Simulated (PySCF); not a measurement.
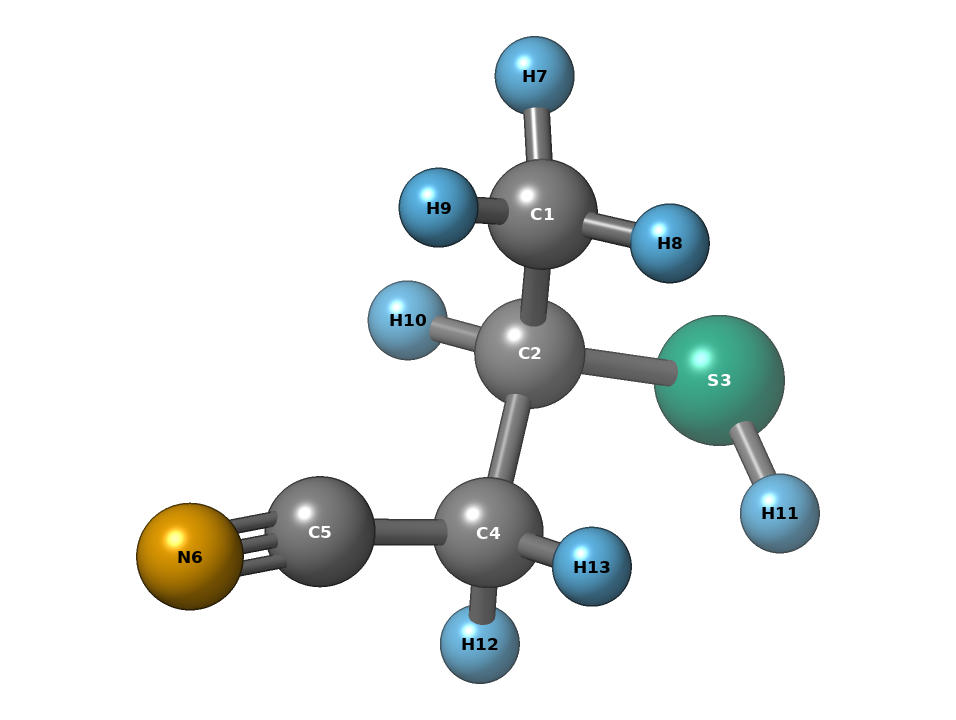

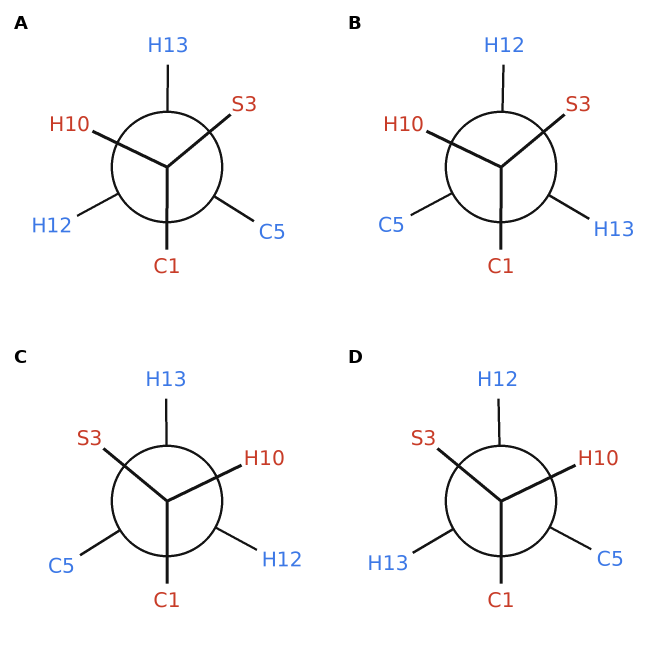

Atoms fade into the background with distance from the viewer. Bonds that would overlap in a projection are set slightly apart. Geometry: a frame of a GFN2-xTB molecular-dynamics simulation, not a minimum.

> Which Newman projection shows the view along C2–C4, with C2 in front?

B. The torsion angle S3–C2–C4–C5 is −169°, antiperiplanar (anti).

Timing: the PBE0/pcSseg-1 NMR shielding run behind this (13 atoms in its input) needed 37 s on one thread (processor not recorded).
